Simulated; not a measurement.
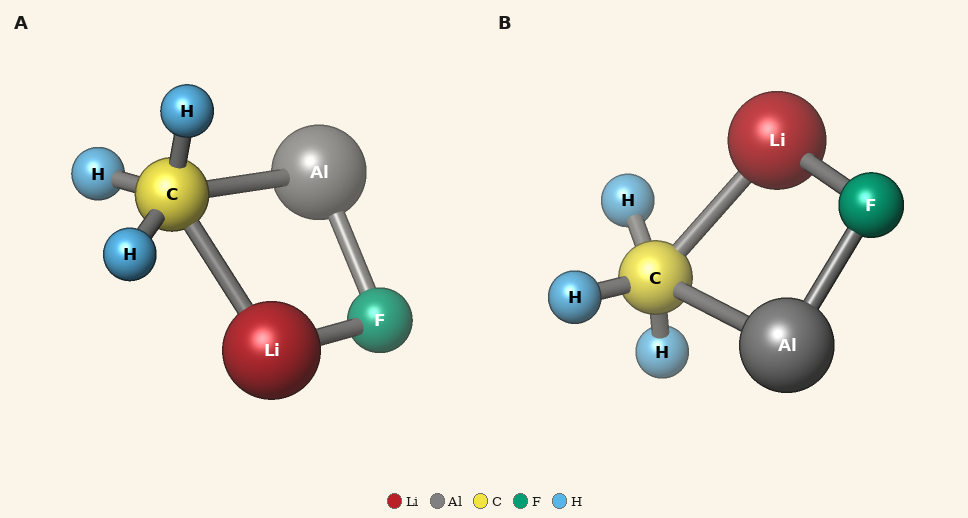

Depth is shown by fading: the farther an atom, the more it takes the colour of the background. The computed structure is the end point of a PBE0-D4/def2-TZVP optimisation. No frequency run is at hand to confirm it as a minimum.

### Can A be turned into B by a rotation alone?

Yes. They are the same structure, CH3AlFLi, seen from two directions. With point group Cs it is achiral, so its mirror image would be the same too.

The PBE0-D4/def2-TZVP run behind this (7 atoms in its input) took 18 s on 2 threads of Arm Neoverse V2. The host was shared, and the program was a development build.
